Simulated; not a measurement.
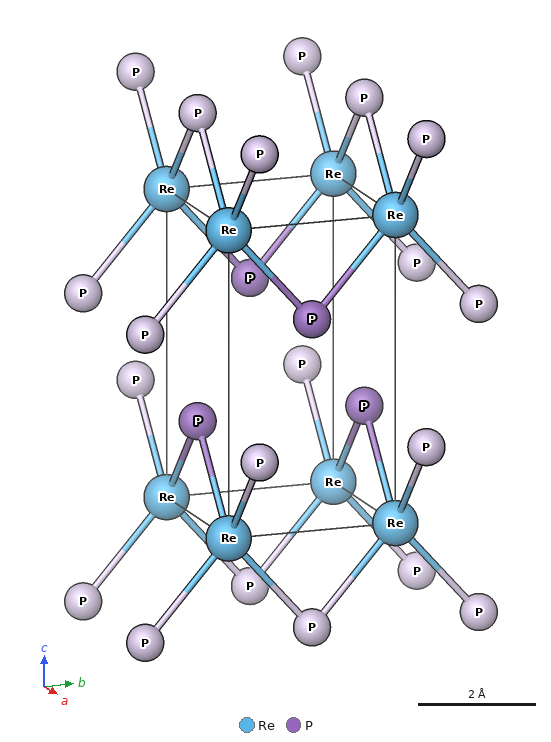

Structure drawing (ball-and-stick), viewed slightly off an axis. The edges of the conventional unit cell are marked. Atoms of adjacent cells appear where they bond to atoms in the box, in fainter colours. Cell: a = 3.06 Å, b = 3.06 Å, c = 5.48 Å, α = 90.00°, β = 90.00°, γ = 90.00°.

The cell started as a structure type filled with these elements by a generator (whether the compound takes this form wasn't checked). Earlier steps of the study may have refined or changed the cell and positions. An electronic-structure calculation with the program was run on it.

What is this?

The formula is ReP2. The atoms follow space group P-4m2 (No. 115); the Bravais lattice is primitive tetragonal. Content of the cell: 1 Re, 2 P (Z = 1). The neighbours of Re are four P at about 2.3 Å. P bonds to two Re in a bent arrangement at about 2.3 Å. Not all metal-metal contacts are counted. The bonds build ReP2 layers parallel to (001).

Theory: DFT PBE, scalar-relativistic, plane waves, PAW. Numerical settings: plane-wave cutoff 420 eV, a 14×14×8 mesh of k-points, Gaussian smearing of 0.1 eV, no spin polarisation.

What is the band gap, if any?

A metal: bands cross the Fermi level.

What charge does Bader's analysis assign to each element?

Re +0.35 e; P -0.17 e.

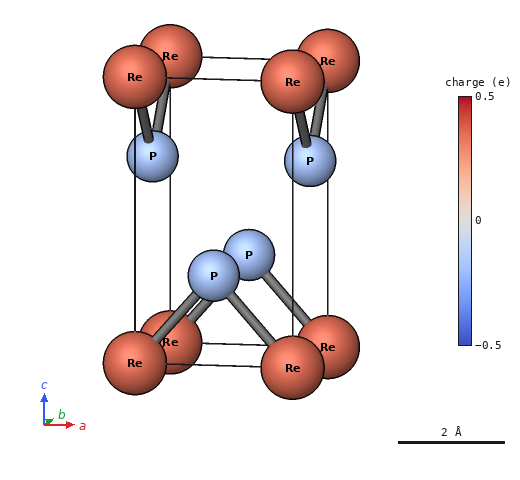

The atoms coloured by those charges. The run's cell of 3 atoms is drawn.

Is the structure relaxed at this level of theory?

Yes. All forces vanish to within 0.01 eV/Å. The pressure is 0.0 GPa, close to zero.

Time and hardware: the PBE single point behind this (3 atoms in its input) needed 60 s of wall time on one thread of Arm Neoverse V2, with a peak memory of 0.45 GiB. Launch command: `dft run input.yaml --threads 1 --pin off --max-ram 2048MiB --backend cpu --events-out ev --progress --plain --runs-dir out`. The host was shared, and the program was a development build.
